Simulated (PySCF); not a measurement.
**Run report: C$_{3}$H$_{8}$S$_{2}$, energy and gradient calculation**

System: C$_{3}$H$_{8}$S$_{2}$ (1,3-propanedithiol), SMILES SCCCS.
Method: B3LYP/6-31G*, RKS (PySCF 2.14.0).

The geometry comes from this level: GFN2-xTB. Figures and captions count atoms from 1; the log counts them from 0 in places.

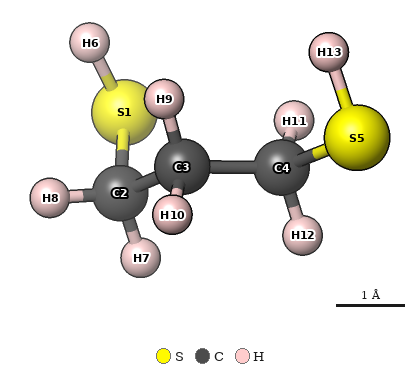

Fig. 1: The structure (ball-and-stick view, seen at a tilt; atoms are numbered from 1 in the order of the input).

Input file (calc.py):
```python
import pyscf.grad
from pyscf import gto, dft

mol = gto.M(
    atom='''
S     -4.187898    -0.648611     1.416841
C     -0.911226    -1.519037     2.091719
C      0.987287     0.120187     0.686103
C      0.764167    -0.207379    -2.160070
S      3.065929     1.710712    -3.866210
H     -4.073626     1.640641     2.457816
H     -0.760275    -3.488359     1.509834
H     -0.636743    -1.395128     4.128296
H      0.689882     2.105230     1.181721
H      2.891243    -0.404288     1.289511
H     -1.118982     0.292700    -2.828032
H      1.177677    -2.148921    -2.708960
H      2.112525     3.942271    -3.198588
''',
    unit='bohr',
    cart=True,
    verbose=3,
    basis='6-31g*',
    max_memory=1860,
    charge=0,
)

mf = dft.RKS(mol, xc='b3lyp')
mf.grids.level = 5
mf.conv_tol = 1e-10
mf.kernel()
if not mf.converged:
    mf = mf.newton().run(mf.mo_coeff, mf.mo_occ)

e_final = mf.e_tot
print('Final energy', e_final)
grad = mf.Gradients().kernel()
mf.analyze()
```

Launch command:
```bash
OMP_NUM_THREADS=1 python calc.py
```

What the program printed:
```
converged SCF energy = -915.507554560637
Final energy -915.5075545606369
--------------- RKS gradients ---------------
         x                y                z
0 S     0.0108534085     0.0091213858     0.0033005802
1 C     0.0025466156    -0.0048090047    -0.0028335625
2 C     0.0012835253     0.0051039309     0.0008757235
3 C    -0.0027286534    -0.0065039524     0.0009459009
4 S    -0.0100704256     0.0050591396     0.0093041669
5 H     0.0001692080    -0.0091620535    -0.0041736111
6 H    -0.0011035876     0.0037990984    -0.0012166290
7 H    -0.0023704156     0.0031294565    -0.0026889076
8 H    -0.0013675832    -0.0020225237    -0.0015428357
9 H    -0.0032702339    -0.0011276150    -0.0009539344
10 H     0.0016262267     0.0031965400     0.0000277897
11 H     0.0009572436     0.0033928456     0.0012948227
12 H     0.0034745551    -0.0091791161    -0.0023401462
----------------------------------------------
**** MO energy ****
MO #1   energy= -88.8758889969724  occ= 2
MO #2   energy= -88.8697975744165  occ= 2
MO #3   energy= -10.2267322443779  occ= 2
MO #4   energy= -10.2183205341254  occ= 2
MO #5   energy= -10.2017450941875  occ= 2
MO #6   energy= -7.94006509983278  occ= 2
MO #7   energy= -7.93395682989472  occ= 2
MO #8   energy= -5.90506298929087  occ= 2
MO #9   energy= -5.90130497691827  occ= 2
MO #10  energy= -5.89895961117687  occ= 2
MO #11  energy= -5.89524043025161  occ= 2
MO #12  energy= -5.89433252991759  occ= 2
MO #13  energy= -5.88819559581022  occ= 2
MO #14  energy= -0.834283497235434 occ= 2
MO #15  energy= -0.780291644019388 occ= 2
MO #16  energy= -0.711072754619754 occ= 2
MO #17  energy= -0.642482007314084 occ= 2
MO #18  energy= -0.597524885749236 occ= 2
MO #19  energy= -0.486470833360194 occ= 2
MO #20  energy= -0.472510984917228 occ= 2
MO #21  energy= -0.434991304424257 occ= 2
MO #22  energy= -0.416128615449728 occ= 2
MO #23  energy= -0.391223054051492 occ= 2
MO #24  energy= -0.386238468388575 occ= 2
MO #25  energy= -0.36042847605012  occ= 2
MO #26  energy= -0.328640899360339 occ= 2
MO #27  energy= -0.320221370812309 occ= 2
MO #28  energy= -0.249366476645504 occ= 2
MO #29  energy= -0.230104626895782 occ= 2
MO #30  energy= 0.0209796022333144 occ= 0
MO #31  energy= 0.0320663450170011 occ= 0
MO #32  energy= 0.0687748247902737 occ= 0
MO #33  energy= 0.0759797993461584 occ= 0
MO #34  energy= 0.103836657430421  occ= 0
MO #35  energy= 0.124581086303825  occ= 0
MO #36  energy= 0.13718259219553   occ= 0
MO #37  energy= 0.151340963273046  occ= 0
MO #38  energy= 0.159967698728827  occ= 0
MO #39  energy= 0.178110043088095  occ= 0
MO #40  energy= 0.210738639366052  occ= 0
MO #41  energy= 0.217411098119104  occ= 0
MO #42  energy= 0.338182977109968  occ= 0
MO #43  energy= 0.352116781999849  occ= 0
MO #44  energy= 0.359813760578492  occ= 0
MO #45  energy= 0.363805870440932  occ= 0
MO #46  energy= 0.38025640819405   occ= 0
MO #47  energy= 0.381237060460814  occ= 0
MO #48  energy= 0.402336600226148  occ= 0
MO #49  energy= 0.44070499746985   occ= 0
MO #50  energy= 0.497808509290981  occ= 0
MO #51  energy= 0.523971787604634  occ= 0
MO #52  energy= 0.549189708553382  occ= 0
MO #53  energy= 0.568234679204073  occ= 0
MO #54  energy= 0.589198318122337  occ= 0
MO #55  energy= 0.648000204160907  occ= 0
MO #56  energy= 0.662470362733151  occ= 0
MO #57  energy= 0.676758285667753  occ= 0
MO #58  energy= 0.717450203731193  occ= 0
MO #59  energy= 0.731619788974715  occ= 0
MO #60  energy= 0.77264673984954   occ= 0
MO #61  energy= 0.785451650595672  occ= 0
MO #62  energy= 0.823027362131011  occ= 0
MO #63  energy= 0.849233005908991  occ= 0
MO #64  energy= 0.857533405674502  occ= 0
MO #65  energy= 0.863493809690164  occ= 0
MO #66  energy= 0.887974963258333  occ= 0
MO #67  energy= 0.906583344694981  occ= 0
MO #68  energy= 0.923748348371102  occ= 0
MO #69  energy= 0.927963038456379  occ= 0
MO #70  energy= 0.941319498743464  occ= 0
MO #71  energy= 0.9843402548879    occ= 0
MO #72  energy= 1.01723109952815   occ= 0
MO #73  energy= 1.03870836527873   occ= 0
MO #74  energy= 1.13095322907144   occ= 0
MO #75  energy= 1.15576346777181   occ= 0
MO #76  energy= 1.15942423609937   occ= 0
MO #77  energy= 1.17846085903452   occ= 0
MO #78  energy= 1.4264929405141    occ= 0
MO #79  energy= 1.5055499958551    occ= 0
MO #80  energy= 1.52851636815483   occ= 0
MO #81  energy= 1.59662511248303   occ= 0
MO #82  energy= 1.73779385237438   occ= 0
MO #83  energy= 1.88533417274027   occ= 0
MO #84  energy= 1.91153493113996   occ= 0
MO #85  energy= 1.95026805002542   occ= 0
MO #86  energy= 2.01590925765862   occ= 0
MO #87  energy= 2.07416330504446   occ= 0
MO #88  energy= 2.16285575589639   occ= 0
MO #89  energy= 2.21874066183014   occ= 0
MO #90  energy= 2.32699104792495   occ= 0
MO #91  energy= 2.35026908381489   occ= 0
MO #92  energy= 2.393780861837     occ= 0
MO #93  energy= 2.56092818705927   occ= 0
MO #94  energy= 2.68555758742549   occ= 0
MO #95  energy= 3.90155685855731   occ= 0
MO #96  energy= 3.91319146592347   occ= 0
MO #97  energy= 4.14547251116885   occ= 0
MO #98  energy= 4.26714997105526   occ= 0
MO #99  energy= 4.44933619795789   occ= 0
 ** Mulliken atomic charges  **
charge of    0S =     -0.09096
charge of    1C =     -0.22747
charge of    2C =     -0.16902
charge of    3C =     -0.23057
charge of    4S =     -0.09186
charge of    5H =      0.07365
charge of    6H =      0.11525
charge of    7H =      0.11340
charge of    8H =      0.09261
charge of    9H =      0.10664
charge of   10H =      0.12249
charge of   11H =      0.11286
charge of   12H =      0.07299
Dipole moment(X, Y, Z, Debye):  0.13052,  0.32101,  1.75559
```

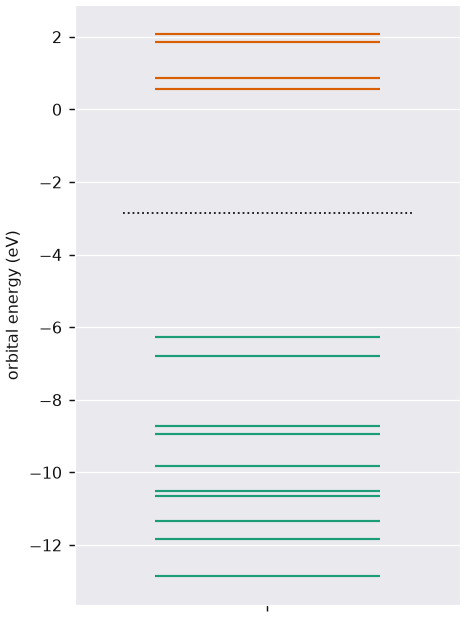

Fig. 2: Orbital energies near the frontier; the dotted line parts filled from empty levels, and levels within 0.02 eV of each other stand side by side. Highest filled −6.26 eV, lowest empty 0.57 eV, 6.83 eV apart.

Results in brief:

```json
{"quantity": "outcome", "value": "converged"}
{"quantity": "total energy", "value": "−915.507555 hartree"}
{"quantity": "basis functions", "value": "99"}
{"quantity": "largest force", "value": "0.751 eV/Å"}
{"quantity": "HOMO", "value": "−6.26 eV"}
{"quantity": "LUMO", "value": "0.57 eV"}
{"quantity": "dipole moment", "value": "1.79 D"}
{"quantity": "hardware", "value": "1 thread of Intel Xeon @ 2.70GHz, 189 GiB of memory available, shared host"}
{"quantity": "wall time", "value": "46 s"}
{"quantity": "peak memory", "value": "0.99 GiB"}
```
